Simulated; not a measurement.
# Calculations on SiCl₄ and related structures

Part 1: Relaxation

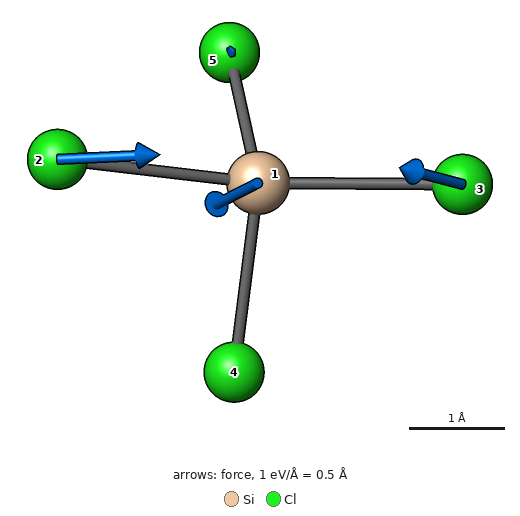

Starting geometry of SiCl₄ with the computed forces as blue arrows. Style: ball-and-stick. Shown at a tilt.

These are results of RKS PBE0-D4/def2-TZVP, not measurements. (force threshold 0.005 eV/Å; at most 200 steps)

Q: What follows when this structure is relaxed?

A: It isn't relaxed: the largest force vector, on Si1, is 2.46 eV/Å. The final displacements follow the starting forces only in part (cosine between the two patterns 0.76). Over 6 geometry steps the energy falls by 214.8 kJ/mol. The largest force component goes from 2.2 to 0.0013 eV/Å. The largest move after the best rigid fit is that of Cl2, 0.82 Å. By element the largest moves are Cl 0.82 Å, Si 0.30 Å. Near-neighbour distances that change, for instance: Si1–Cl2 2.239 → 2.022 Å, Si1–Cl3 2.162 → 2.021 Å, Si1–Cl4 2.043 → 2.021 Å. Bond angles that change, for instance: Cl2–Si1–Cl3 166.3° → 109.5°, Cl2–Si1–Cl5 90.8° → 109.5°, Cl2–Si1–Cl4 92.7° → 109.5°.

Part 2: Relaxation

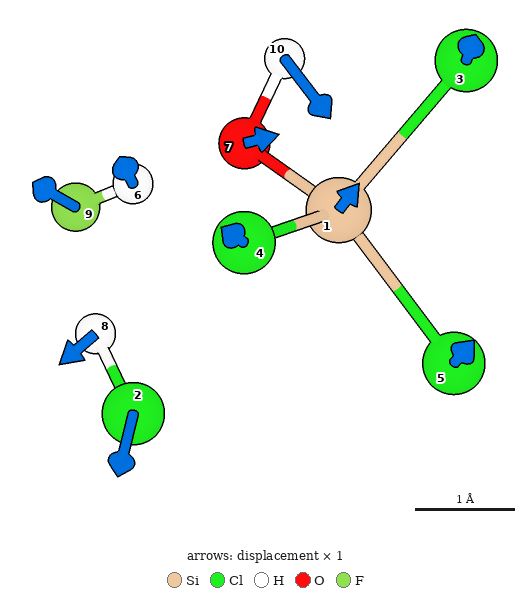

This is a relaxation of SiH$_{3}$OCl$_{4}$F (started from a transition state, displaced along its imaginary mode). The starting structure is drawn; blue arrows show the displacements, at their true length. The two geometries are superimposed by the best rigid fit.

A ball-and-stick model, seen from a free direction.

Level of theory: RKS PBE0-D4/def2-TZVP. Settings: force threshold 0.005 eV/Å; at most 200 steps.

Q: Describe the change and its energy.

A: After 33 accepted moves (37 points after the start) the energy has fallen by 2.871 eV. Largest force component: 16 eV/Å at the start, 0.0033 eV/Å at the end. The line search rejected the trial steps at points 13, 14, 17, 25 of the run, counted from 0. H10 moves most after the best rigid fit: 1.03 Å. By element the largest moves are H 1.03 Å, Cl 0.97 Å, F 0.84 Å, O 0.39 Å, Si 0.37 Å. Near-neighbour distances that change, for instance: Si1–Cl2 3.039 → 4.189 Å, H6–O7 1.456 → 1.670 Å, H6–F9 0.742 → 0.944 Å, Cl2–H8 1.179 → 1.293 Å. Among the angles between lasting bonds that change: Si1–O7–H10 105.8° → 117.5°, Cl3–Si1–O7 100.9° → 109.5°, Cl4–Si1–O7 113.9° → 105.7°. Among other motions, groups turn about Si1–O7 by about 65°.

Part 3: Reaction

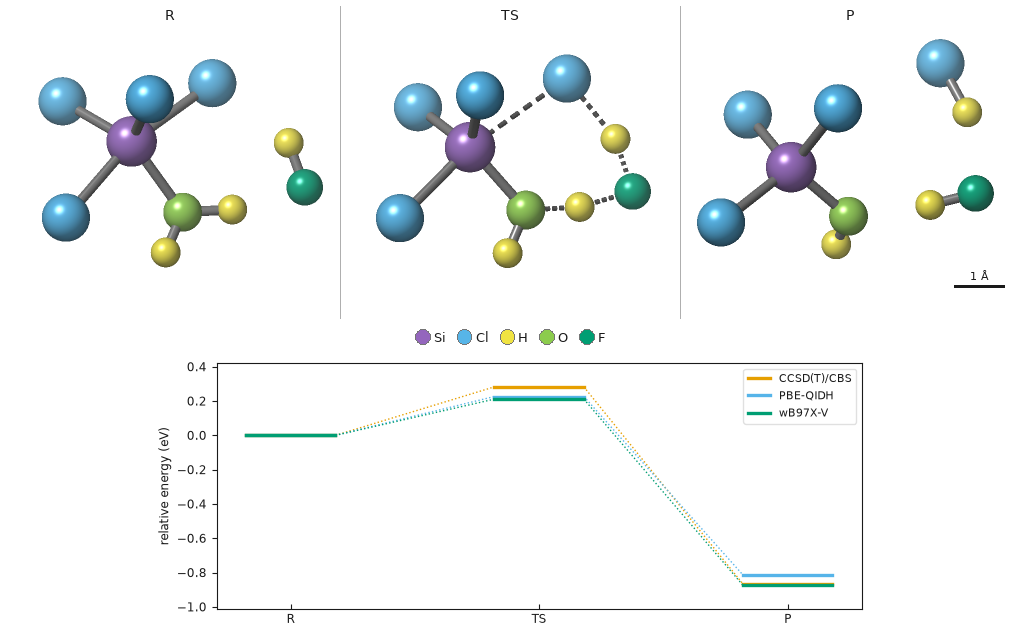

A reaction step of SiH3OCl4F, with its energy diagram. Style: ball-and-stick. Shown at a tilt. Dashed sticks mark bonds that form or break.

Stationary points at PBE0-D4/def2-TZVP, single-point energies with CCSD(T)/CBS, PBE-QIDH, wB97X-V (def2-TZVPP where no basis is named). The energies are electronic, without zero-point or thermal terms, and both ends are the minima reached downhill from the saddle, with any fragments still in contact. CCSD(T)/CBS stands for a frozen-core estimate: MP2 correlation extrapolated from def2-TZVPP and def2-QZVPP, CCSD(T) minus MP2 from the smaller set.

Describe the step and its energetics.

Counted by bonded pieces, R holds HF + SiH₂Cl₄O and P holds HCl + HF + SiHCl₃O. From R over the saddle to P, bonds form: Cl–H (1.97 → 1.58 → 1.29 Å), F–H (1.53 → 1.18 → 0.94 Å). Bonds break: Cl–Si (2.24 → 2.54 → 4.19 Å), H–O (1.00 → 1.15 → 1.67 Å), F–H (0.96 → 1.12 → 1.88 Å). The saddle has one imaginary mode, 697i cm⁻¹. With CCSD(T)/CBS the barrier is 0.28 eV from R and 1.15 eV from P, and P lies 0.87 eV below R.

| level | barrier from R (eV) | barrier from P (eV) | P less R (eV) |
| --- | --- | --- | --- |
| CCSD(T)/CBS | 0.28 | 1.15 | −0.87 |
| PBE-QIDH | 0.23 | 1.04 | −0.81 |
| wB97X-V | 0.21 | 1.08 | −0.87 |

Timing: 11 of the runs behind this (inputs of 5 to 10 atoms) took 2 to 63 s of wall time each (median 2.7 s), on one NVIDIA H100 GPU, with 4 threads of AMD EPYC 7R13. For example: wB97X-V/def2-TZVPP (3 runs, 10 atoms), 2 to 2.6 s each; PBE0-D4/def2-TZVP relaxation (5 atoms), 8 s; PBE0-D4/def2-TZVP (10 atoms), 47 s; PBE0-D4/def2-TZVP vibrational analysis (3 runs, 10 atoms), 44 to 63 s each. Launch command: `dft run in.yaml --threads 4 --pin off --events-out ev --progress --plain --max-ram 46080MiB --backend cuda --devices 0, --max-vram 37GiB`. The times give a sense of scale, and aren't a controlled comparison. The hosts and some GPUs were shared, so the times are rough. The program was a development build.
